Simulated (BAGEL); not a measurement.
# AlNH4O2 (SMILES [NH2][Al]([OH])[OH]) at B3LYP/6-311+G(d,p) (density fitting with qzvpp-jkfit)

Aim: the energy change on altering one bond length of AlNH4O2 at B3LYP/6-311+G** (density fitting with qzvpp-jkfit), from 2 runs. 

The calculation is run with BAGEL 1.2.2.

1 further run of the same task is left out (set aside as unsound or not needed).

**1. The system as given**

The species is AlNH4O2 (8 atoms), meant as a singlet with charge 0. SMILES: `[NH2][Al]([OH])[OH]`. The coordinates come from a PBE0-D4/def2-TZVP relaxation. This is one conformer, not always the lowest.

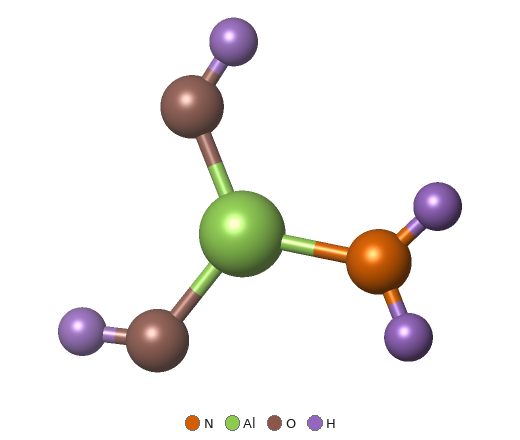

Viewed from a chosen angle; nitrogen orange, aluminium green, oxygen brown, hydrogen purple.

**2. The energy at B3LYP/6-311+G(d,p) (density fitting with qzvpp-jkfit)**

job.json

```json
{ "bagel" : [

{
  "title" : "molecule",
  "basis" : "6-311+gss.json",
  "df_basis" : "qzvpp-jkfit",
  "angstrom" : "true",
  "geometry" : [
    { "atom" : "N", "xyz" : [      -0.453400,       1.370900,       0.159000 ] },
    { "atom" : "Al", "xyz" : [       0.021900,      -0.314300,      -0.015200 ] },
    { "atom" : "O", "xyz" : [       1.569400,      -0.806100,      -0.500900 ] },
    { "atom" : "O", "xyz" : [      -1.140100,      -1.496100,       0.324200 ] },
    { "atom" : "H", "xyz" : [       0.132800,       2.170000,      -0.009000 ] },
    { "atom" : "H", "xyz" : [      -1.372600,       1.662000,       0.447700 ] },
    { "atom" : "H", "xyz" : [       2.287000,      -0.213800,      -0.712700 ] },
    { "atom" : "H", "xyz" : [      -0.952800,      -2.429800,       0.251200 ] }
  ]
},

{ "title" : "ks", "xc_func" : "b3lyp" },

{ "title" : "print", "file" : "orbitals.molden", "orbitals" : "true" }

]}
```

The basis set 6-311+G** is read from a file made from the Basis Set Exchange's data (not shown).

Started as:

```sh
$ BAGEL_NUM_THREADS=1 BAGEL job.json > job.out
```

The log of the run:

```text
* using 1 threads per process

  ===============================================================
  ===============================================================

  *** Geometry ***

  { "atom" : "N", "xyz" : [     -0.856802,      2.590626,      0.300466 ] },
  { "atom" : "Al", "xyz" : [      0.041385,     -0.593941,     -0.028724 ] },
  { "atom" : "O", "xyz" : [      2.965736,     -1.523308,     -0.946564 ] },
  { "atom" : "O", "xyz" : [     -2.154477,     -2.827219,      0.612649 ] },
  { "atom" : "H", "xyz" : [      0.250956,      4.100706,     -0.017008 ] },
  { "atom" : "H", "xyz" : [     -2.593838,      3.140725,      0.846030 ] },
  { "atom" : "H", "xyz" : [      4.321804,     -0.404023,     -1.346808 ] },
  { "atom" : "H", "xyz" : [     -1.800531,     -4.591657,      0.474699 ] },

  Number of auxiliary basis functions:      431

  Since a DF basis is specified, we compute 2- and 3-index integrals:
    o Being stored without compression. Storage requirement is 0.050 GB

  Number of basis functions:      120
  Number of electrons      :       40

    * METHOD: MOLECULE                             0.20

  *** Kohn-Sham DFT ***

    * Removing 13906 points whose weight is below 1.00e-10
    * Grid points: 105342

  === Nuclear Repulsion ===
   161.6987015513

       - DIIS with orbital gradients will be used.

  === KS iteration (b3lyp / 6-311+gss.json) ===
      0       -342.89060071          0.24800938           0.46
      1       -254.27048065          0.18675178           0.46
      2       -388.54173053          0.21587517           0.46
      3       -422.11438907          0.12503864           0.46
      4       -447.74279522          0.06859745           0.46
      5       -447.80054281          0.05962546           0.46
      6       -449.76866341          0.03074272           0.46
      7       -450.24737736          0.01031660           0.45
      8       -450.26946268          0.00817050           0.46
      9       -450.29178267          0.00182650           0.45
     10       -450.29269933          0.00098637           0.47
     11       -450.29294003          0.00058926           0.46
     12       -450.29305966          0.00007511           0.47
     13       -450.29306237          0.00001472           0.46
     14       -450.29306245          0.00000356           0.46
     15       -450.29306245          0.00000438           0.46
     16       -450.29306246          0.00000061           0.46
     17       -450.29306246          0.00000031           0.45
     18       -450.29306246          0.00000014           0.45
     19       -450.29306246          0.00000002           0.45
     20       -450.29306246          0.00000000           0.44
    * SCF iteration converged.

    * Permanent dipole moment:
           (   -0.426801,    -0.560644,     0.122450) a.u.

    * METHOD: KS                                  10.18

    * METHOD: PRINT                                0.02

  ===============================================================
```

Wall time 11 s (1 thread of Arm Neoverse V2, shared host); peak memory 0.57 GiB.

**3. The distorted shape**

input.json

```json
{ "bagel": [

{
  "title": "molecule",
  "basis": "6-311+gss.json",
  "df_basis": "qzvpp-jkfit",
  "angstrom": "true",
  "geometry": [
    { "atom": "N", "xyz": [      -0.917641,       1.518437,       0.304707 ] },
    { "atom": "Al", "xyz": [      -0.442341,      -0.166763,       0.130507 ] },
    { "atom": "O", "xyz": [       1.569400,      -0.806100,      -0.500900 ] },
    { "atom": "O", "xyz": [      -1.604341,      -1.348563,       0.469907 ] },
    { "atom": "H", "xyz": [      -0.331441,       2.317537,       0.136707 ] },
    { "atom": "H", "xyz": [      -1.836841,       1.809537,       0.593407 ] },
    { "atom": "H", "xyz": [       2.287000,      -0.213800,      -0.712700 ] },
    { "atom": "H", "xyz": [      -1.417041,      -2.282263,       0.396907 ] }
  ]
},

{
  "title": "ks",
  "xc_func": "b3lyp"
},

{
  "title": "print",
  "file": "orbitals.molden",
  "orbitals": "true"
}

]}
```

The basis set 6-311+G** is read from a file made from the Basis Set Exchange's data (not shown).

Started as:

```sh
$ BAGEL_NUM_THREADS=1 BAGEL input.json > input.out
```

The log of the run:

```text
* using 1 threads per process

  ===============================================================
  ===============================================================

  *** Geometry ***

  { "atom" : "N", "xyz" : [     -1.734090,      2.869430,      0.575813 ] },
  { "atom" : "Al", "xyz" : [     -0.835903,     -0.315136,      0.246622 ] },
  { "atom" : "O", "xyz" : [      2.965736,     -1.523308,     -0.946564 ] },
  { "atom" : "O", "xyz" : [     -3.031765,     -2.548415,      0.887996 ] },
  { "atom" : "H", "xyz" : [     -0.626333,      4.379510,      0.258339 ] },
  { "atom" : "H", "xyz" : [     -3.471126,      3.419529,      1.121377 ] },
  { "atom" : "H", "xyz" : [      4.321804,     -0.404023,     -1.346808 ] },
  { "atom" : "H", "xyz" : [     -2.677819,     -4.312852,      0.750046 ] },

  Number of auxiliary basis functions:      431

  Since a DF basis is specified, we compute 2- and 3-index integrals:
    o Being stored without compression. Storage requirement is 0.050 GB

  Number of basis functions:      120
  Number of electrons      :       40

    * METHOD: MOLECULE                             0.20

  *** Kohn-Sham DFT ***

    * Removing 13288 points whose weight is below 1.00e-10
    * Grid points: 105960

  === Nuclear Repulsion ===
   150.2171761822

       - DIIS with orbital gradients will be used.

  === KS iteration (b3lyp / 6-311+gss.json) ===
      0       -351.25177756          0.23712146           0.48
      1       -296.07767586          0.18571733           0.46
      2       -386.94971023          0.21745845           0.46
      3       -425.05989840          0.12242019           0.45
      4       -447.36095059          0.07792754           0.45
      5       -446.41249313          0.09179967           0.45
      6       -447.44193472          0.06455174           0.45
      7       -446.01815092          0.08083859           0.45
      8       -449.83087126          0.03087802           0.44
      9       -450.21151495          0.00882570           0.44
     10       -450.22518201          0.00626614           0.46
     11       -450.23786113          0.00145134           0.45
     12       -450.23870394          0.00042411           0.45
     13       -450.23876053          0.00016910           0.46
     14       -450.23876916          0.00006079           0.45
     15       -450.23877079          0.00001120           0.45
     16       -450.23877081          0.00000781           0.44
     17       -450.23877083          0.00000122           0.45
     18       -450.23877083          0.00000058           0.46
     19       -450.23877083          0.00000025           0.45
     20       -450.23877083          0.00000003           0.45
     21       -450.23877083          0.00000001           0.46
     22       -450.23877083          0.00000000           0.46
    * SCF iteration converged.

    * Permanent dipole moment:
           (    0.386734,    -0.756384,    -0.131833) a.u.

    * METHOD: KS                                  10.99

    * METHOD: PRINT                                0.02

  ===============================================================
```

Run time: 11 s. Hardware: 1 thread of Arm Neoverse V2, shared host; peak memory 0.57 GiB.

**4. Summary of results**

Level: B3LYP/6-311+G** (density fitting with qzvpp-jkfit).

| quantity | value |
| --- | --- |
| first shape: total energy | -450.29306 Eh |
| first shape: dipole moment | 1.82 D |
| first shape: HOMO energy | -7.22 eV |
| first shape: LUMO energy | -0.99 eV |
| first shape: HOMO–LUMO gap | 6.23 eV |
| distorted shape: total energy | -450.23877 Eh |
| distorted shape: dipole moment | 2.19 D |
| distorted shape: HOMO energy | -7.33 eV |
| distorted shape: LUMO energy | -1.71 eV |
| distorted shape: HOMO–LUMO gap | 5.62 eV |
| energy change with the Al2–O3 bond stretched from 1.695 to 2.203 Å | 1.477 eV |

With the Al2–O3 bond stretched from 1.695 to 2.203 Å the energy rises by 1.48 eV (34 kcal/mol). The first shape isn't relaxed at this level, so the change isn't measured from a minimum.
